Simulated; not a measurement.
# Electron bands of Al₂Se₃

A single layer of Al₂Se₃ with a hexagonal cell, 6.3 Å from its lowest to its highest nuclei, with a = 3.790 Å in the plane. The plot shows bands taken from a PBE calculation by the program (a plane-wave cutoff of 420 eV and 6 × 6 × 1 k-points). Dots are the computed points. Zero is the top of the valence band.

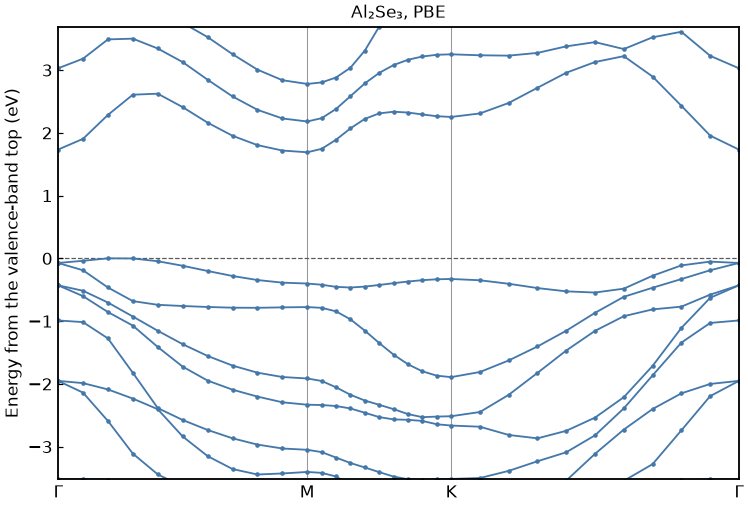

## Questions

1. Where on the path does the valence band peak?
2. Where is the bottom of the conduction band?
3. Is the gap on this path direct, and how large is it?

## Answers

1. Between Γ and M (about 20 % of the way from Γ).
2. At M.
3. Indirect, 1.69 eV; the smallest vertical gap is 1.81 eV.

PBE as a rule gives too small a gap, so the measured one is probably larger. The run leaves out spin–orbit coupling, which splits some of these bands by up to a few tenths of an eV.

Run time: 8.6 s on 4 threads of Arm Neoverse V1, shared host (SCF and bands, PBE, Al2Se3, 5 atoms, k-mesh 6×6×1, cutoff 420 eV).
